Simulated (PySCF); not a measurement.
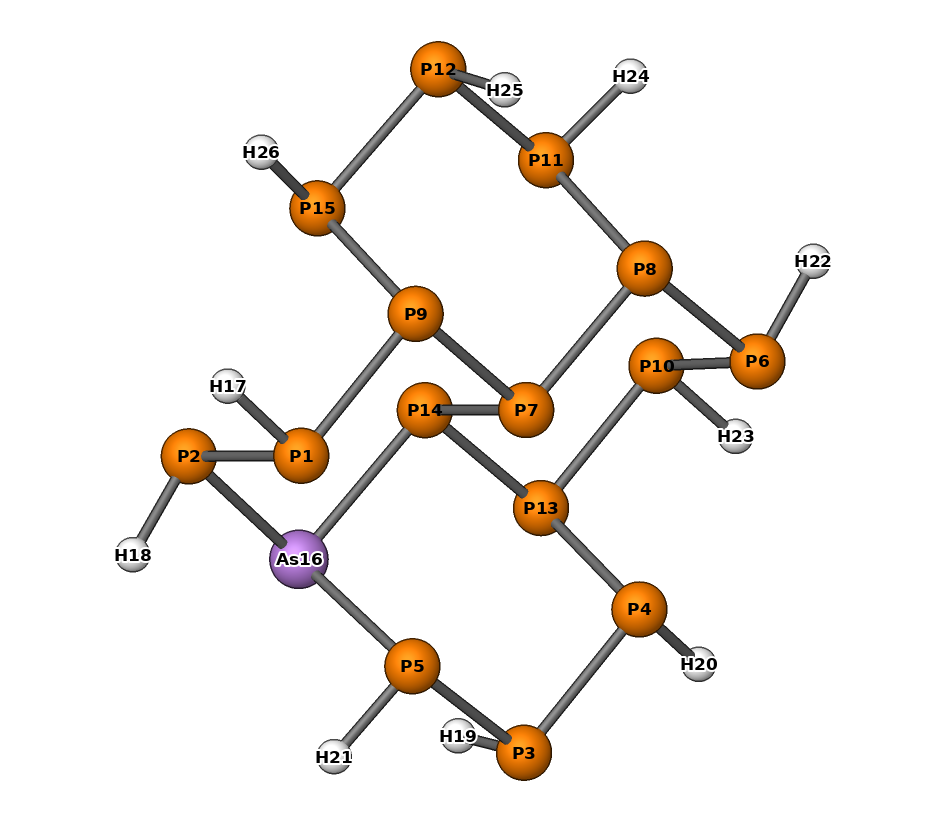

The questions are on isotropic NMR shieldings of the H atoms. The geometry was computed by an optimisation with GFN2-xTB. No frequency run is at hand to confirm it as a minimum. Level of theory: GIAO KT3/pcSseg-1 NMR shielding, non-relativistic, gas phase (PySCF 2.14.0).

List the isotropic NMR shieldings of the H atoms.

```
atom  σ (ppm)
 H17    28.47
 H18    29.01
 H19    26.59
 H20    29.31
 H21    29.30
 H22    28.81
 H23    28.73
 H24    29.24
 H25    26.60
 H26    29.20
```

The geometry is semi-empirical. Around As, P such bond lengths and angles can be off by a tenth of an ångström or more and by several degrees, and values that hang on the shape move with them.

Run time: the KT3/pcSseg-1 NMR shielding run behind this (26 atoms in its input) took 21 s on 2 threads of AMD EPYC 7R13, with a peak memory of 1.2 GiB. The host was shared with other jobs, which can slow a run.
